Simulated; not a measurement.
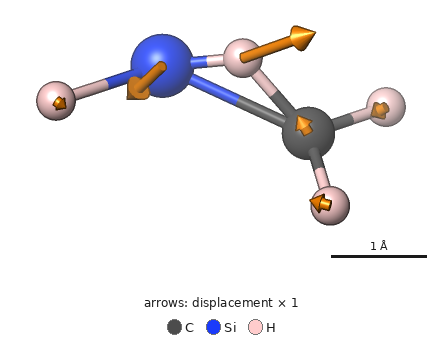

A relaxation of CH$_{4}$Si. The starting structure is drawn; orange arrows show the displacements, at their true length. The two geometries are superimposed by the best rigid fit.

The picture is a ball-and-stick view, seen from a free direction.

Level of theory: RKS PBE-D4/def2-SVP. Settings: force threshold 0.03 eV/Å; at most 250 steps.

**Describe the change and its energy.**

After 10 accepted moves (11 points after the start) the energy has fallen by 290.4 kcal/mol. Largest force component: 49 eV/Å at the start, 0.015 eV/Å at the end. The line search rejected the trial step at point 8 of the run, counted from 0. The largest move after the best rigid fit is that of an H atom, 1.00 Å. Largest moves by element: H 1.00 Å, Si 0.72 Å, C 0.24 Å. Among the contacts that change: H–Si 0.887 → 2.499 Å, C–Si 1.699 → 1.914 Å, H–Si 1.478 → 1.554 Å, C–H 1.060 → 1.116 Å. Bonds break: H–Si (0.89 → 2.50 Å). Bond angles that change, for instance: Si–C–H 26.5° → 108.2°, C–Si–H 122.7° → 93.9°, H–C–H 125.2° → 105.1°. The run took 7.5 s on 2 threads of Arm Neoverse V1, with other jobs on the host.
